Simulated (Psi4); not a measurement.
# CH4As (SMILES C[AsH]): UCAM-B3LYP/6-31G(d) (spherical functions, sweep point 8)

Aim: the vertical ionisation energy of CH4As at UCAM-B3LYP/6-31G* (spherical functions, sweep point 8), from 2 runs. 

The results are computed with Psi4 1.11.

4 further runs of the same task are left out: 4 set aside as unsound or not needed.

### Step 1. The structure to begin with

The species is CH4As (6 atoms), meant as a doublet with charge 0. SMILES: `C[AsH]`. Geometry: relaxed at PBE0-D4/def2-TZVP.

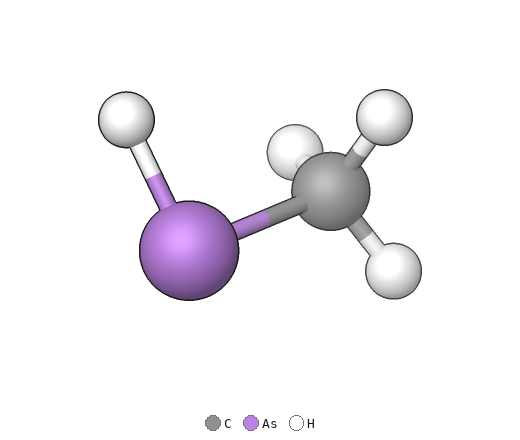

The structure, seen from a chosen angle (carbon grey, arsenic purple, hydrogen white).

### Step 2. A single-point energy at UCAM-B3LYP/6-31G(d) (spherical functions, sweep point 8)

The input, job.dat:

```
memory 1600 MB

molecule m {
  0 2
  C      0.022300    -0.363400    -0.429300
  As     0.319400     0.121300     1.453800
  H     -1.034100    -0.264500    -0.684500
  H      0.333200    -1.396000    -0.584800
  H      0.601600     0.288500    -1.085200
  H     -0.200200     1.550100     1.283800
  units angstrom
  symmetry c1
}

set {
  basis                6-31G*
  reference            uks
  puream               true
  scf_type             pk
  dft_radial_points    250
  dft_spherical_points 1202
  maxiter              150
}

energy("cam-b3lyp")
print_variables()
```

Launch:

```
$ psi4 -i job.dat -o job.out -n 1
```

job.out, cut to the lines that bear on the results:

```text
[...]
  Running in c1 symmetry.
[...]
  Nuclear repulsion =   96.581979189143951
[...]
  Multiplicity = 2
[...]
  Nalpha       = 22
  Nbeta        = 21
[...]
    Number of basis functions: 54
[...]
   @UKS iter   1: -2275.10762619937259   -2.61289e+00   4.58603e-02 DIIS/ADIIS
[...]
   @UKS iter   9: -2276.15443144624714   -3.62052e-08   7.87361e-07 DIIS
[...]
   @S^2 Observed:                7.533033258E-01
[...]
    Orbital Energies [Eh]
    ---------------------
    Alpha Occupied:
       1A   -425.894309     2A    -53.911026     3A    -48.204790
       4A    -48.203178     5A    -48.202096     6A    -10.254613
       7A     -7.075069     8A     -5.135872     9A     -5.133049
      10A     -5.129005    11A     -1.705415    12A     -1.704728
      13A     -1.701499    14A     -1.701402    15A     -1.699184
      16A     -0.800658    17A     -0.654849    18A     -0.486385
      19A     -0.483563    20A     -0.398111    21A     -0.336202
      22A     -0.271291
    Alpha Virtual:
      23A      0.072968    24A      0.127107    25A      0.168306
[...]
  @UKS Final Energy: -2276.15443144624714
   => Energetics <=
    Nuclear Repulsion Energy =             96.5819791891439507
    One-Electron Energy =               -3359.5282194351007092
    Two-Electron Energy =                1056.6302851777618343
    DFT Exchange-Correlation Energy =     -69.8384763780522633
    Empirical Dispersion Energy =           0.0000000000000000
    VV10 Nonlocal Energy =                  0.0000000000000000
    Total Energy =                      -2276.1544314462471448
[...]
 Multipole Moments:
 ------------------------------------------------------------------------------------
     Multipole            Electronic (a.u.)      Nuclear  (a.u.)        Total (a.u.)
 ------------------------------------------------------------------------------------
 L = 1.  Multiply by 2.5417464519 to convert [e a0] to [Debye]
 Dipole X            :          1.6201178           -1.7437053           -0.1235875
 Dipole Y            :          0.6307044           -0.6030935            0.0276109
 Dipole Z            :          7.5068293           -7.9750900           -0.4682607
 Magnitude           :                                                    0.4850817
[...]
```

It took 2.2 min on 1 thread of Intel Xeon at 2.50GHz (Skylake/Cascade Lake), shared host; peak memory 1.5 GiB.

### Step 3. The singlet cation

The input, input.in:

```
memory 1600 MB

molecule geom {
  1 1
  C      0.022300    -0.363400    -0.429300
  As     0.319400     0.121300     1.453800
  H     -1.034100    -0.264500    -0.684500
  H      0.333200    -1.396000    -0.584800
  H      0.601600     0.288500    -1.085200
  H     -0.200200     1.550100     1.283800
  symmetry c1
}

set globals {
  puream true
  scf_type pk
  dft_radial_points 250
  dft_spherical_points 1202
}

result, w = energy("cam-b3lyp/6-31G*", return_wfn=True)
```

Launch:

```
$ psi4 -n 1 input.in input.out
```

input.out, cut to the lines that bear on the results:

```text
[...]
  Running in c1 symmetry.
[...]
  Nuclear repulsion =   96.581979189143951
[...]
  Multiplicity = 1
[...]
  Nalpha       = 21
  Nbeta        = 21
[...]
    Number of basis functions: 54
[...]
   @RKS iter   1: -2274.96626266830253   -2.47153e+00   4.45780e-02 DIIS/ADIIS
[...]
   @RKS iter   8: -2275.83586888896434   -3.44598e-08   4.70687e-07 DIIS
[...]
    Orbital Energies [Eh]
    ---------------------
    Doubly Occupied:
       1A   -426.225663     2A    -54.240170     3A    -48.535989
       4A    -48.531144     5A    -48.530011     6A    -10.488702
       7A     -7.402420     8A     -5.471307     9A     -5.455652
      10A     -5.451432    11A     -2.038344    12A     -2.034650
      13A     -2.031313    14A     -2.020460    15A     -2.018709
      16A     -1.046812    17A     -0.911009    18A     -0.716769
      19A     -0.707248    20A     -0.652099    21A     -0.599345
[...]
  @RKS Final Energy: -2275.83586888896434
   => Energetics <=
    Nuclear Repulsion Energy =             96.5819791891439507
    One-Electron Energy =               -3346.5944181927629870
    Two-Electron Energy =                1043.8341810875299416
    DFT Exchange-Correlation Energy =     -69.6576109728751192
    Empirical Dispersion Energy =           0.0000000000000000
    VV10 Nonlocal Energy =                  0.0000000000000000
    Total Energy =                      -2275.8358688889643417
[...]
 Multipole Moments:
 ------------------------------------------------------------------------------------
     Multipole            Electronic (a.u.)      Nuclear  (a.u.)        Total (a.u.)
 ------------------------------------------------------------------------------------
 L = 1.  Multiply by 2.5417464519 to convert [e a0] to [Debye]
 Dipole X            :          1.5473314           -1.7437053           -0.1963739
 Dipole Y            :          0.7674031           -0.6030935            0.1643096
 Dipole Z            :          7.3969284           -7.9750900           -0.5781616
 Magnitude           :                                                    0.6323221
[...]
```

Wall time 65 s (1 thread of Intel Xeon at 2.50GHz (Skylake/Cascade Lake), shared host); peak memory 1.5 GiB.

### Step 4. Outcome

At UCAM-B3LYP/6-31G* (spherical functions, sweep point 8):

| quantity | value |
| --- | --- |
| doublet CH4As: total energy | -2276.15443 Eh |
| doublet CH4As: dipole moment | 1.23 D |
| doublet CH4As: HOMO energy (highest over α and β) | -7.38 eV |
| doublet CH4As: LUMO energy (lowest over α and β) | -1.50 eV |
| doublet CH4As: ⟨S²⟩ | 0.753 |
| singlet cation: total energy | -2275.83587 Eh |
| singlet cation: HOMO energy | -16.31 eV |
| singlet cation: LUMO energy | -9.92 eV |
| singlet cation: HOMO–LUMO gap | 6.39 eV |
| vertical ionisation energy (to the singlet cation) | 8.669 eV |

In words: Removing an electron at fixed nuclei costs 8.67 eV (836 kJ/mol). Only the singlet of the ionised species was computed; a triplet could lie lower.
